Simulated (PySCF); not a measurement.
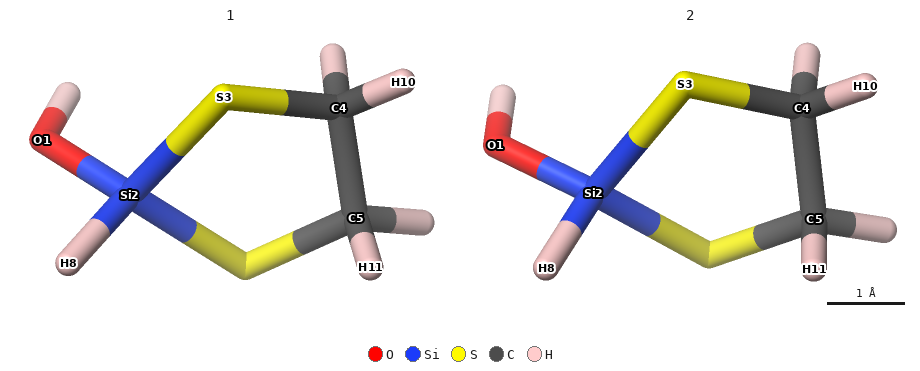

Two geometries of C$_{2}$H$_{6}$OS$_{2}$Si, drawn at one scale. One is the start of a relaxation, the other its converged end. Style: stick. Shown at a tilt.

Level of theory: PBE0-D3(BJ)/def2-SVP geometry optimisation, gas phase in PySCF. 

**Which geometry has the lower energy?**

Structure 1 is the relaxed one. The start comes from GFN2-xTB. Its atoms were then displaced at random by about 0.01 Å. Over 8 geometry steps the energy falls by 3.13 kcal/mol. The atom that moves furthest after the best rigid fit is an H atom (0.33 Å). By element the largest moves are H 0.33 Å, S 0.24 Å, O 0.13 Å, Si 0.09 Å, C 0.04 Å. Near-neighbour distances that change, for instance: C–S 1.787 → 1.832 Å, H–O 0.933 → 0.963 Å, C–H 1.074 → 1.101 Å, C–H 1.122 → 1.101 Å. Bond angles that change, for instance: Si–O–H 123.5° → 116.2°, S–Si–H 113.9° → 116.4°, O–Si–S 112.9° → 110.6°.

Timing: the PBE0-D3(BJ)/def2-SVP geometry optimisation behind this (12 atoms in its input) took 90 s (wall time) on one thread of Arm Neoverse N1, with a peak memory of 0.53 GiB. The host was shared with other jobs, which can slow a run.
